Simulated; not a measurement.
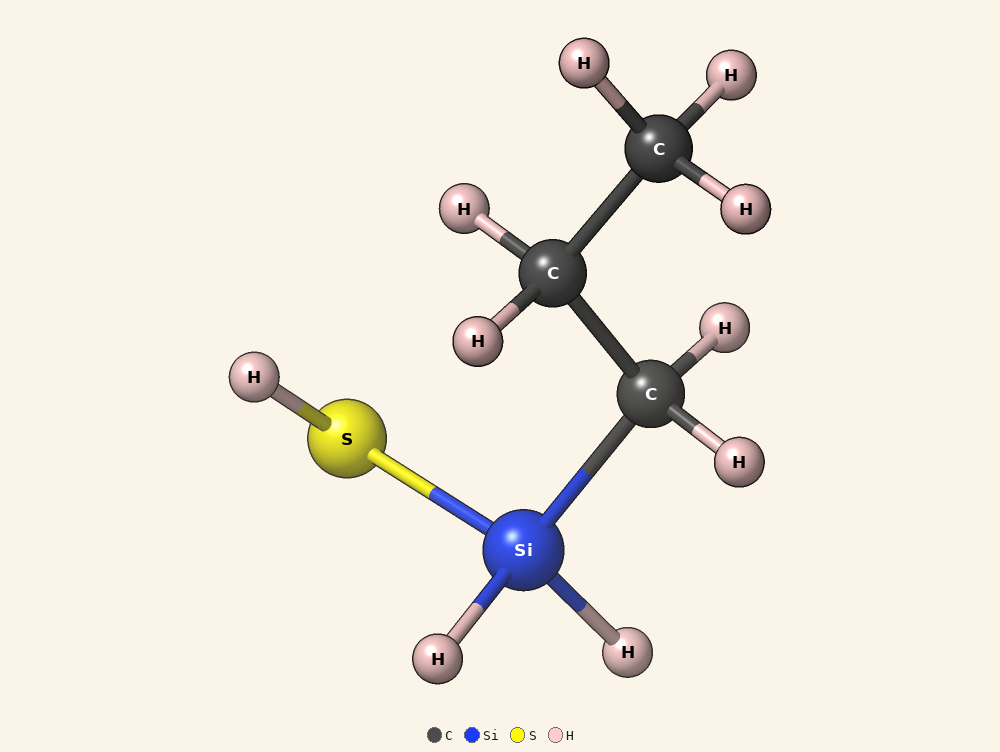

The geometry was computed by an optimisation with PBE-D4/def2-SVP. No frequency run is at hand to confirm it as a minimum. Level of theory: RKS PBE-D4/def2-SVP.

What does the calculation give?

The species is C3H10SSi (`CCC[SiH2]S`).
- dipole moment: 1.77 D
- dispersion correction: −32.1 kJ/mol

Run time: the run behind this (15 atoms in its input) needed 22 s on 2 threads of AMD EPYC 7R13. The host was shared, and the program was a development build.
